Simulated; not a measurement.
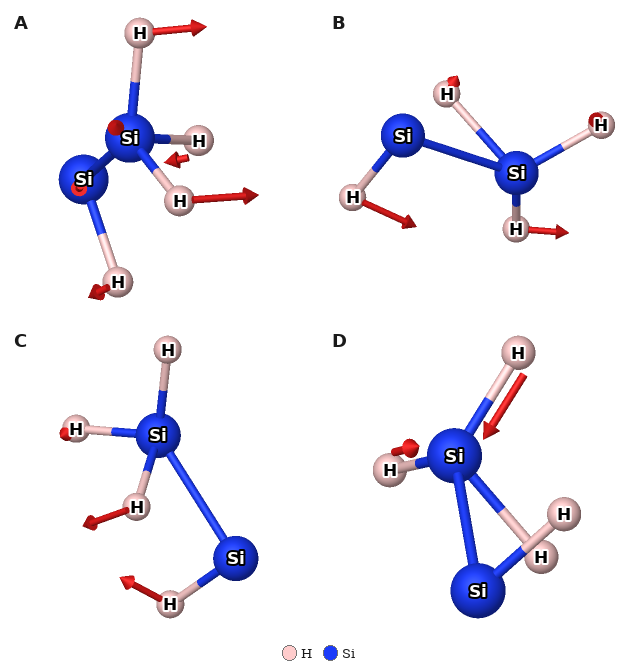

4 normal modes of one molecule or complex, as arrows. Harmonic vibrations computed with RKS PBE0-D4/def2-TZVP at a stationary point of the same level.

Match the panels to the wavenumbers 481 cm⁻¹, 683 cm⁻¹, 853 cm⁻¹, 2197 cm⁻¹.

Answer. A: 481 cm⁻¹
B: 683 cm⁻¹, H–Si–Si bending
C: 853 cm⁻¹, H–Si–H bending
D: 2197 cm⁻¹, in-phase stretching of 2 Si–H bonds

The PBE0-D4/def2-TZVP vibrational analysis behind this (6 atoms in its input) took 26 s of wall time on 2 threads of Arm Neoverse V2. The host was shared, and the program was a development build.
